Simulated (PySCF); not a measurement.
## NMR shielding calculation, with input and output: CH5ClOSi

The run: NMR shielding calculation of CH5ClOSi, SMILES O[SiH2]CCl. Method and program: GIAO CAM-B3LYP/ANO-RCC-VDZP NMR shielding, non-relativistic, IEF-PCM acetone (PySCF 2.14.0).

The geometry comes from this level: GFN2-xTB. It belongs to a series of runs on one base structure; here: solvent acetone; CAM-B3LYP/ANO-RCC-VDZP. Figures and captions count atoms from 1; the log counts them from 0 in places.

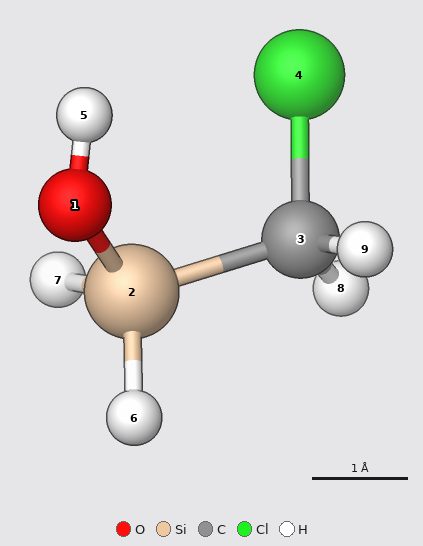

**Figure 1.** The structure (ball-and-stick view, seen at a tilt; atoms are numbered from 1 in the order of the input).

### Input
```
{"job": {"kind": "nmr", "xc": "CAM-B3LYP", "basis": "ANO-RCC-VDZP", "solvent": "acetone", "pop": false}, "charge": 0, "multiplicity": 1}
O      1.702894     0.652307     0.197095
Si     0.660886    -0.583794     0.161777
C     -1.055497     0.029370    -0.428582
Cl    -1.599581     1.353394     0.646209
H      1.466010     1.498738     0.571429
H      1.225918    -1.476783    -0.838270
H      0.474277    -1.173192     1.485705
H     -1.823625    -0.737240    -0.386451
H     -1.037721     0.443194    -1.434091
```

The first line tells a small driver script what to run in PySCF; the rest is the geometry in Å.

Run as:
```bash
OMP_NUM_THREADS=1 python <driver script> task.json out
```

### What the program printed
```
coarse grid: 8520 points
cycle   1  E = -865.5087411184  dE =  3.227e-01  |g| = 6.728e-01  |ddm| = 3.799e+00
cycle   2  E = -865.4484753426  dE =  6.027e-02  |g| = 9.024e-01  |ddm| = 1.013e+00
cycle   3  E = -865.6025864046  dE = -1.541e-01  |g| = 4.123e-02  |ddm| = 5.573e-01
cycle   4  E = -865.6030081583  dE = -4.218e-04  |g| = 1.311e-02  |ddm| = 5.492e-02
cycle   5  E = -865.6030587154  dE = -5.056e-05  |g| = 3.285e-03  |ddm| = 1.990e-02
cycle   6  E = -865.6030616524  dE = -2.937e-06  |g| = 9.275e-04  |ddm| = 3.909e-03
final grid: 72952 points
cycle   7  E = -865.6040906583  dE = -1.218e-05  |g| = 1.311e-03  |ddm| = 1.600e-02
cycle   8  E = -865.6040908848  dE = -2.265e-07  |g| = 1.175e-03  |ddm| = 2.574e-03
cycle   9  E = -865.6040912233  dE = -3.384e-07  |g| = 1.393e-04  |ddm| = 1.037e-03
cycle  10  E = -865.6040912309  dE = -7.648e-09  |g| = 6.168e-05  |ddm| = 2.728e-04
cycle  11  E = -865.6040912320  dE = -1.030e-09  |g| = 2.099e-05  |ddm| = 8.110e-05
cycle  12  E = -865.6040912321  dE = -1.066e-10  |g| = 7.693e-06  |ddm| = 2.239e-05
```

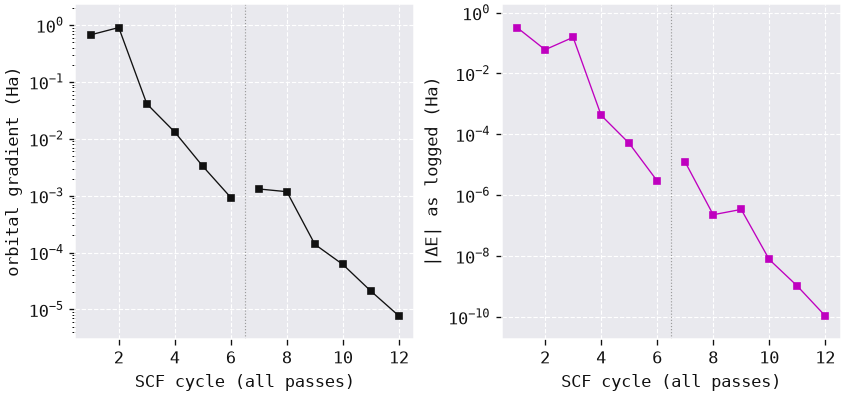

**Figure 2.** Convergence of the self-consistent field: orbital gradient and size of the energy change against the SCF cycle. The dotted line marks the change from a coarse to the final integration grid. The first 6 cycles use a coarse grid, the final grid takes over at cycle 7, and the field converges after 12 cycles in all.

```
converged SCF energy = -865.6040912321

GIAO shielding tensors (ppm)
atom      isotropic    diamagn.    paramagn.     s11        s22        s33       span
  0 O      325.277     377.484     -52.208    305.180    320.371    350.279     45.099
  1 Si     437.292     886.472    -449.180    408.475    420.890    482.510     74.035
  2 C      153.412     235.714     -82.302    132.060    145.458    182.718     50.658
  3 Cl     992.207    1157.638    -165.431    877.616    961.352   1137.652    260.035
  4 H       28.358      32.639      -4.281     18.473     25.046     41.555     23.082
  5 H       27.087      29.949      -2.862     23.847     25.286     32.128      8.281
  6 H       26.933      29.868      -2.935     23.470     25.282     32.045      8.575
  7 H       28.651      28.445       0.207     22.847     27.491     35.617     12.770
  8 H       28.407      28.644      -0.237     22.833     26.961     35.426     12.592
```

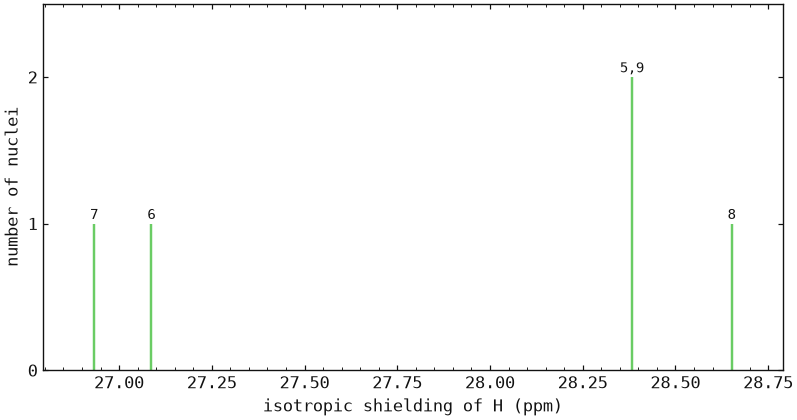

**Figure 3.** Isotropic shieldings of the hydrogen nuclei in this fixed geometry, labelled by atom number; shielding grows to the right, so chemical shift grows to the left. The least shielded is H7 (26.9 ppm), the most shielded H8 (28.7 ppm).

### Summary

- outcome: converged
- total energy: −865.604091 hartree
- HOMO: −9.34 eV
- LUMO: 1.16 eV
- dipole moment: 1.26 D
- isotropic shielding, O: 325.3 ppm
- isotropic shielding, Si: 437.3 ppm
- isotropic shielding, C: 153.4 ppm
- isotropic shielding, Cl: 992.2 ppm
- isotropic shielding, H: 26.9 to 28.7 ppm
- hardware: 1 CPU thread, shared host
- wall time: 13 s
- peak memory: 0.5 GiB

### Remarks

Settings chosen away from the usual ones: solvent acetone; CAM-B3LYP/ANO-RCC-VDZP.

Hardware: one thread of Intel Xeon Platinum 8375C. The machine was shared with other jobs.
